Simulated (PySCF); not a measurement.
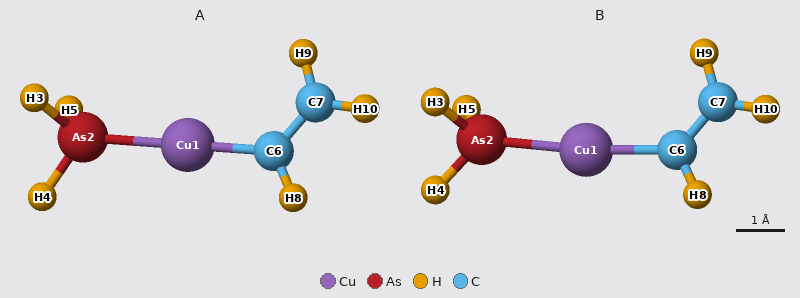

Two geometries of C2H6AsCu, drawn at one scale. One is the start of a relaxation, the other its converged end. Style: ball-and-stick. Shown at a tilt.

These are results of PBE0-D3(BJ)/def2-SVP geometry optimisation, gas phase (PySCF), not measurements. 

Q: Which one is relaxed?

A: Structure A is the relaxed one. The start comes from GFN2-xTB. Its atoms were then displaced at random by about 0.03 Å. Over 8 geometry steps the energy falls by 8.45 kcal/mol. The largest move after the best rigid fit is that of H4, 0.20 Å. Largest moves by element: H 0.20 Å, Cu 0.12 Å, C 0.08 Å, As 0.07 Å. Some distances before and after: As2–H3 1.437 → 1.512 Å, Cu1–C6 1.976 → 1.905 Å, As2–H5 1.460 → 1.512 Å, C7–H10 1.057 → 1.101 Å. Bond angles that change, for instance: H3–As2–H4 89.2° → 96.8°, As2–Cu1–C6 172.5° → 179.9°, Cu1–As2–H4 126.3° → 120.3°.

Timing: the PBE0-D3(BJ)/def2-SVP geometry optimisation behind this (10 atoms in its input) took 54 s of wall time on one thread of Arm Neoverse V2, with a peak memory of 0.49 GiB. The host was shared with other jobs.
